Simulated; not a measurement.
# Rh(100) + 1 layer Pt(100) / 4.0 Å vacuum / Rh(100): current against voltage, part 2 of 2

How does Rh(100) + 1 layer Pt(100) / 4.0 Å vacuum / Rh(100) conduct as the bias rises, and where does the voltage fall?

unnamed code; plane-wave DFT, PBE, PAW files; density and current solved under bias between two reservoirs (Landauer), atoms on ideal sites; PAW set soft_1.

So far: Set-up; Under bias.

## Step 2: Under bias (continued)

The Hartree potential energy less that at 0 V, planar mean by z:

| z (Å) | 0.5 V (eV) | -0.5 V (eV) | 1 V (eV) | -1 V (eV) |
| --- | --- | --- | --- | --- |
| 0 | -0.00176 | 0.0128 | 0.00157 | 0.0305 |
| 5 | 0.224 | -0.212 | 0.454 | -0.421 |
| 10 | 0.244 | -0.234 | 0.494 | -0.469 |
| 15 | 0.230 | -0.222 | 0.470 | -0.451 |
| 20 | 0.210 | -0.207 | 0.430 | -0.427 |
| 25 | 0.185 | -0.198 | 0.381 | -0.413 |
| 30 | 0.177 | -0.203 | 0.348 | -0.424 |
| 35 | -0.188 | 0.154 | -0.399 | 0.336 |
| 40 | -0.208 | 0.193 | -0.434 | 0.406 |
| 45 | -0.220 | 0.223 | -0.449 | 0.455 |
| 50 | -0.230 | 0.242 | -0.466 | 0.492 |
| 55 | -0.250 | 0.260 | -0.498 | 0.523 |
| 60 | -0.245 | 0.256 | -0.489 | 0.516 |
| 65 | -0.0309 | 0.0418 | -0.0569 | 0.0888 |

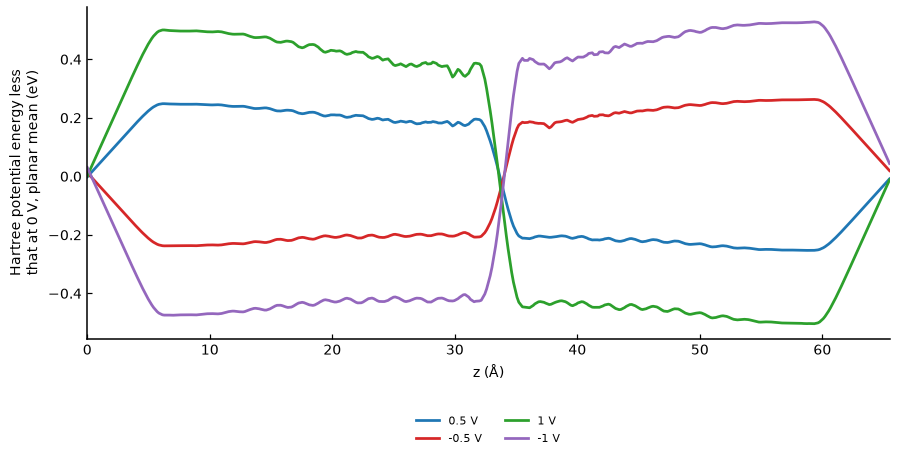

Hartree potential energy less that at 0 V, planar mean, plotted against z.

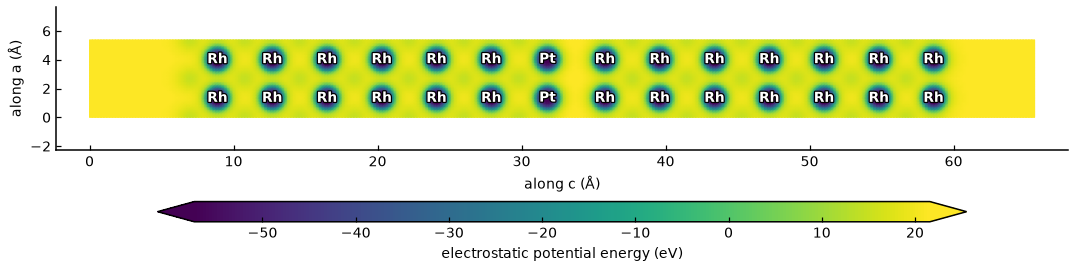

Electrostatic potential energy in the ca plane at fractional y = 0.500, with atoms of Rh and Pt within 0.2 Å of it. With pseudopotentials it is smooth inside the atoms' cores, unlike the true potential.

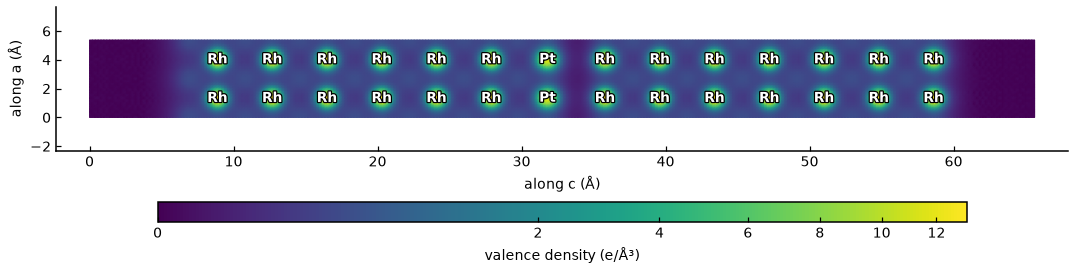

Valence density in the ca plane at fractional y = 0.500, with atoms of Rh and Pt within 0.2 Å of it. It is the smooth field of the valence electrons, not physical close to the nuclei. The colour scale is stretched toward low values.

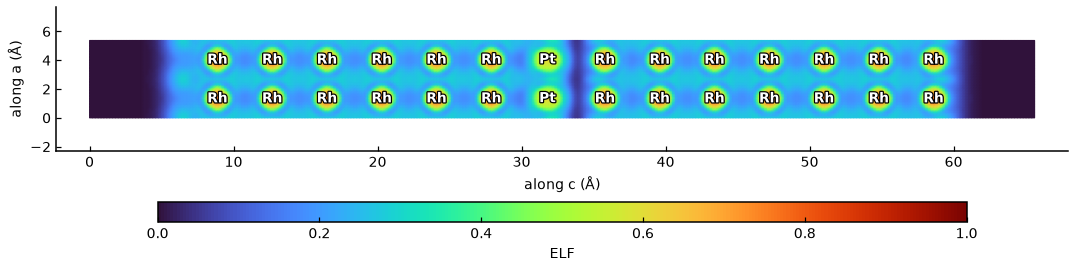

ELF in the ca plane at fractional y = 0.500, with atoms of Rh and Pt within 0.2 Å of it. It is the smooth field of the valence electrons, not physical close to the nuclei.

The biased cycles converged, and the potential of a lead differs from one period to the next by at most 52 meV, more than the few hundredths of an eV wanted.

By hand: at 1 V the transmission averages 0.317 per spin between −V/2 and V/2, so I ≈ G0 T V = 7.748×10⁻⁵ S × 0.317 × 1 V = 2.5e-5 A, against 2.5e-5 A from the program's sum.

## Step 3: Slope of the curve

This step: plane-wave DFT, PBE, PAW files; density and current solved under bias between two reservoirs (Landauer), differences of the sweep; PAW set soft_1.

Table of dI/dV by differences by bias:

| bias (V) | dI/dV by differences (G0 a cell) |
| --- | --- |
| -0.750 | 0.249 |
| -0.250 | 0.353 |
| 0.250 | 0.391 |
| 0.750 | 0.242 |

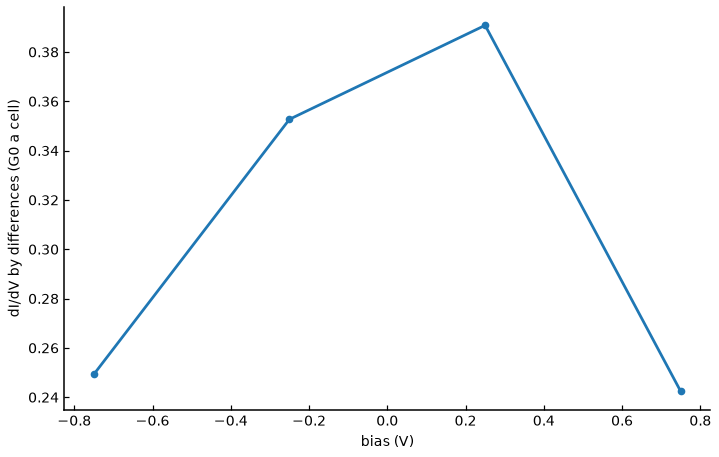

dI/dV by differences, plotted against bias.

Rectification, by row:

| \|V\| (V) | I(+V) / \|I(-V)\| |
| --- | --- |
| 0.5 | 1.108 |
| 1 | 1.052 |

## Step 4: Results

| Item | Value |
| --- | --- |
| conductance at 0 V | 4.4e14 S/m² |
| current density at -1 V | -3.22e14 A/m² |
| current density at -0.5 V | -1.89e14 A/m² |
| current density at 0.5 V | 2.09e14 A/m² |
| current density at 1 V | 3.39e14 A/m² |
| voltage drop at 1 V | 0.865 V |

What this shows: The junction passes 3.4e14 A/m² at 1 V and has a conductance of 4.4e14 S/m² at 0 V. With 0.41 G0 per surface cell the junction passes 18 % of the leads' 2.3 channels, far from deep tunnelling. 86.5 % of the bias falls between the cuts in the two leads at 1 V, the rest at the reservoirs. From 0.5 to 1 V in size, I/V changes by a factor of 0.81 on the positive branch (sublinear) and 0.85 on the negative one (near linear). At ±1 V the two directions differ by 5.2 % (0.52 % on the half mesh), too little to show a rectification. The leads' potential fails to repeat by up to 52 meV, more than the few hundredths of an eV wanted. On every other k-point the current differs by up to 7.5 % (at 1 V), a sign, though no proof, that the mesh serves. Spin-orbit coupling is left out, which matters for Pt. Pt(100) is compressed by 3.0 % in plane to fit Rh(100).

Measured cost of a run of the study that this comes from (SCF and current under bias, PBE, PtRh26, 27 atoms, k-mesh 7×7×1, cutoff 420 eV): 21 min on 4 threads of Arm Neoverse V2, shared host.

[Hosts, paths, dates, database ids (printed as entryN), source tags and the programs' standing remarks are cut or masked in the printed files.]
